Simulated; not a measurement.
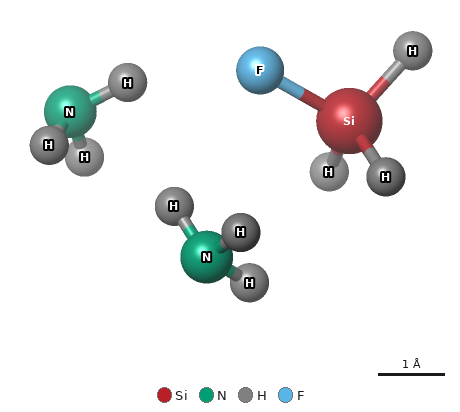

This is the input geometry for a relaxation of SiN2H9F. A ball-and-stick model, seen at a tilt.

The run was meant to prepare an end point of a later path (reaction) calculation, from a guessed geometry; whether the relaxed structure still is that end point isn't judged here.

All numbers below come from an electronic-structure code, UKS r2SCAN/def2-SVP.

The input:
```yaml
crystal:
  periodic: [false, false, false]
  atoms:
    - { symbol: Si, position_ang: [-0.956653, 1.394875, -1.025231] }
    - { symbol: "N", position_ang: [-0.578321, -1.578761, -0.136197] }
    - { symbol: H, position_ang: [-1.019944, 2.814894, -1.466278] }
    - { symbol: H, position_ang: [-1.613119, 1.264806, 0.300218] }
    - { symbol: H, position_ang: [-1.59449, 0.529205, -2.049134] }
    - { symbol: H, position_ang: [1.721405, 0.276211, 0.854568] }
    - { symbol: F, position_ang: [0.657145, 1.035694, -0.890258] }
    - { symbol: H, position_ang: [0.150157, -1.045084, 0.339184] }
    - { symbol: "N", position_ang: [1.959907, -0.353728, 1.620526] }
    - { symbol: H, position_ang: [-1.488224, -1.222075, 0.147006] }
    - { symbol: H, position_ang: [-0.464909, -1.423471, -1.134009] }
    - { symbol: H, position_ang: [2.08329, -1.279502, 1.212038] }
    - { symbol: H, position_ang: [1.143557, -0.413066, 2.227567] }
magnetization:
  spin_polarized: true
basis:
  gaussian: { orbitals: def2-SVP }
hamiltonian:
  xc: r2scan
relax:
  f_tol: 0.03
  max_steps: 50
```

Run as
```bash
dft run input.yaml --threads 4 --pin off --max-ram 5120MiB --backend cpu --events-out ev --progress --plain --runs-dir out
```

Question: What does the optimiser find from here?

Answer: The largest moves after the best rigid fit, 0.42 Å, are those of H4 and H13. By element the largest moves are H 0.42 Å, F 0.31 Å, N 0.25 Å, Si 0.13 Å. Among the contacts that change: Si1–F7 1.659 → 1.636 Å. After 14 accepted moves (15 points after the start) the energy has fallen by 1.07 kcal/mol. Largest force component: 0.65 eV/Å at the start, 0.0045 eV/Å at the end. The line search rejected the trial step at point 2 of the run, counted from 0. The run took 79 s on 4 threads of Arm Neoverse N1, with other jobs on the host, peak memory 0.23 GiB.

Final geometry:

```xyz
13

Si   -0.8865    1.4593   -0.9358
N    -0.5497   -1.8048   -0.2396
H    -0.8785    2.9012   -1.2982
H    -1.2469    1.2904    0.4975
H    -1.8203    0.7124   -1.8180
H     1.7215    0.2279    0.6885
F     0.6322    0.8962   -1.1656
H     0.0739   -1.2157    0.3143
N     1.8505   -0.1644    1.6216
H    -1.5017   -1.4880   -0.0592
H    -0.3473   -1.5889   -1.2154
H     1.9901   -1.1674    1.4986
H     0.9622   -0.0584    2.1113
```

The end point in the same view:

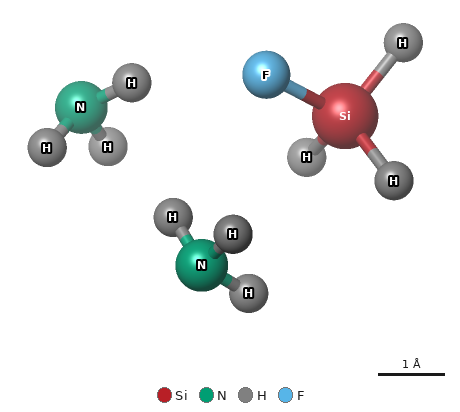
